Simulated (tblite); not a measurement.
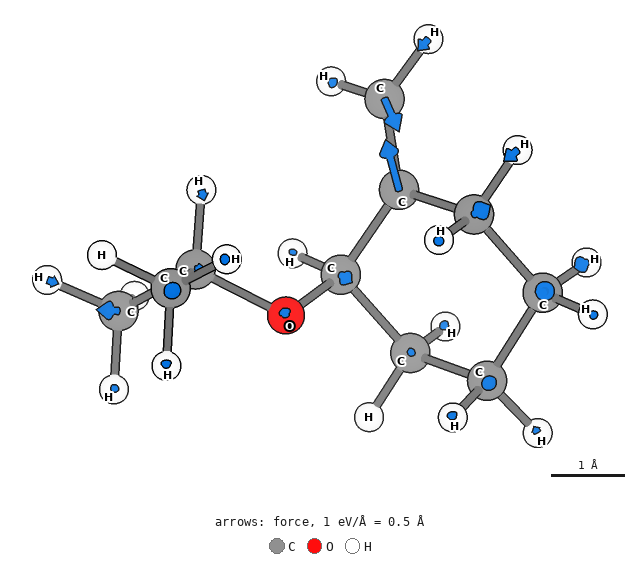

Starting geometry of C10H18O with the computed forces as blue arrows. Style: ball-and-stick. Shown at a tilt.

Computed with GFN2-xTB geometry optimisation, gas phase in tblite 0.8.0. 

Q: Is this structure relaxed? If not, where do the atoms go?

A: It isn't relaxed: the largest force vector, on a C atom, is 1.76 eV/Å. The final displacements have little in common with the starting forces (cosine between the two patterns 0.09). The atom that moves furthest after the best rigid fit is an H atom (0.33 Å). Largest moves by element: H 0.33 Å, C 0.18 Å, O 0.18 Å. Some distances before and after: C–C 1.349 → 1.322 Å, C–H 1.116 → 1.093 Å, C–H 1.092 → 1.078 Å, C–C 1.518 → 1.531 Å. Bond angles that change, for instance: H–C–H 106.3° → 108.7°, C–C–H 108.4° → 110.8°, C–C–O 109.2° → 111.4°. After 107 geometry steps the energy has fallen by 11.6 kJ/mol.

The GFN2-xTB geometry optimisation behind this (29 atoms in its input) took 0.97 s of wall time on 2 threads of Intel Xeon Platinum 8488C, with a peak memory of 0.18 GiB. The host was shared with other jobs.
